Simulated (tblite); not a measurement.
# Run report: C4H11FN2Si, relaxed scan

- system: C4H11FN2Si, SMILES CCN1CCN[Si@H]1F
- method: GFN2-xTB relaxed scan under a harmonic restraint, gas phase (tblite 0.8.0)

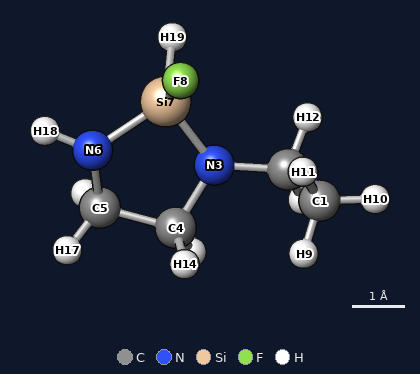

Figure 1. The structure as given in the input (ball-and-stick view, seen at a tilt; atoms are numbered from 1 in the order of the input).

### Input file
```
{"job": {"xc": "GFN2-xTB", "basis": "xTB", "coordinate": [["t", [17, 4, 6, 5], 0.3333333333333333], ["t", [4, 6, 17, 5], 0.3333333333333333], ["t", [6, 17, 4, 5], 0.3333333333333333]], "kind": "drive"}, "charge": 0, "multiplicity": 1}
C      2.385244     0.479411     0.303434
C      1.455944     0.112682    -0.854757
N      0.075503     0.006354    -0.468544
C     -0.328821    -1.183623     0.250679
C     -1.848920    -1.109460     0.407010
N     -2.167630     0.297410     0.544842
Si    -1.068652     1.266534    -0.339881
F     -0.693938     2.555340     0.563122
H      2.393469    -0.306577     1.054568
H      3.399834     0.621522    -0.060059
H      2.041813     1.400801     0.766833
H      1.521469     0.886400    -1.623651
H      1.775646    -0.839087    -1.298004
H      0.144443    -1.226338     1.240190
H     -0.033904    -2.077988    -0.309755
H     -2.336853    -1.546735    -0.474971
H     -2.180025    -1.660277     1.292038
H     -3.149860     0.492918     0.633049
H     -1.394564     1.839964    -1.633604
```

The first line tells a small driver script what to run in tblite; the rest is the geometry in Å.

Launch command:
```bash
OMP_NUM_THREADS=1 python <driver script> task.json out
```

### The program's output
```
point  coordinate     E/eV
  0     16.100     -723.71176
  1     10.900     -723.70047
  2      5.700     -723.68644
  3      0.400     -723.67192
  4     -4.900     -723.65823
  5    -10.300     -723.64590
  6    -15.500     -723.63392
  7    -20.800     -723.62055
```

### Results in brief

| quantity | value |
| --- | --- |
| outcome | converged |
| hardware | 1 CPU thread, shared host |
| wall time | 0.79 s |
| peak memory | 0.19 GiB |

Hardware: one thread of Arm Neoverse V1. The machine was shared with other jobs.
